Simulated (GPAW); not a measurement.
## Ag chain with one P atom in line: current against bias, fitted and tested on a withheld row

System: Ag chain with one P atom in line, 14 Ag and 1 P in the cell. Cell as run: a = 9.000, b = 9.000, c = 39.233 Å, angles 90.0, 90.0, 90.0°, 15 atoms. From the study “Ballistic transport through a Ag chain with one P atom in line, from relaxation to T(E)”.

Method: GPAW LCAO, PAW setups; relaxation of the junction within the symmetry of its start, lead ends held; GPAW LCAO, PAW setups; Landauer transmission from Green's functions with principal layers (ASE), zero bias (GPAW 26.7.0). Settings shared by all rows: DZP basis, PBE, grid spacing 0.2 Å, smearing width 0.1 eV, energies (-2, 2, 0.025) eV, broadening 0.0001 eV, 1×1×2 SCF mesh, 11 k-points along the leads, period 10.64 Å, temperature 300 K. The leads kept an estimated spacing and the cell its length, so the junction may be under some tension or compression. The geometry comes from the orbital basis, which tends to overbind, and kept the symmetry of the start, so a structure of lower symmetry may lie lower. The run had no spin polarisation, so a magnetic state, which chains and small molecules with open shells often have, wasn't tested. The currents use the zero-bias T(E) throughout, which holds only while the bias is small against the distance to the nearest feature.

Current through one cell, from the zero-bias transmission. not self-consistent under bias; the bias window is split evenly.

Computed values, one withheld:

| bias (V) | current (μA) |
| --- | --- |
| 0.1 | 4.54 |
| 0.2 | 9.05 |
| 0.5 | ? |
| 1 | 41.88 |
| 1.5 | 59.07 |
| 2 | 73.30 |

**Question.** What current should the row at bias = 0.5 V hold? Fit a suitable law to the other rows.

**Law.** With a transmission fixed at zero bias and a window split evenly, the current is odd in the bias: the first term is the conductance and the next ones follow the change of the transmission across the window. In symbols, I = c1 V + c3 V³ + c5 V⁵, with current in μA.

**Fit.** Least squares on 5 rows gives c1 = 44.5143, c3 = -2.7234 and c5 = 0.18959.

| bias (V) | computed | fit | computed − fit |
| --- | --- | --- | --- |
| 0.1 | 4.54 | 4.449 | 0.091 |
| 0.2 | 9.05 | 8.881 | 0.169 |
| 1 | 41.88 | 41.980 | -0.100 |
| 1.5 | 59.07 | 59.020 | 0.050 |
| 2 | 73.30 | 73.308 | -0.008 |

In this fit the linear term is a conductance of 0.575 G₀ (G₀ = 77.48 μS).

**Prediction.** At bias = 0.5 V the law predicts 21.923 μA. The computed value is 22.18 μA, 0.257 above the prediction (1.2 % of it). The row lies between fitted rows, so this is an interpolation. The miss is 2.6 times the rms residual of the fit, 0.100.

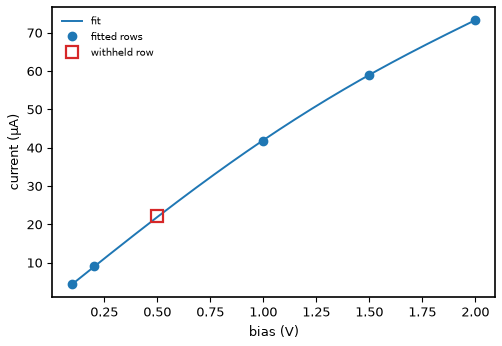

The rows, the fitted law and the withheld row.

Measured cost: 1.8 min on 1 thread of Arm Neoverse V2, shared host (GPAW, transmission, PBE, LCAO, Ag14P, 15 atoms, k-mesh 1×1×2, basis dzp, transverse mesh 1×1).

[Hosts, paths, dates, database ids (printed as entryN), source tags and the programs' standing remarks are cut or masked in the printed files.]
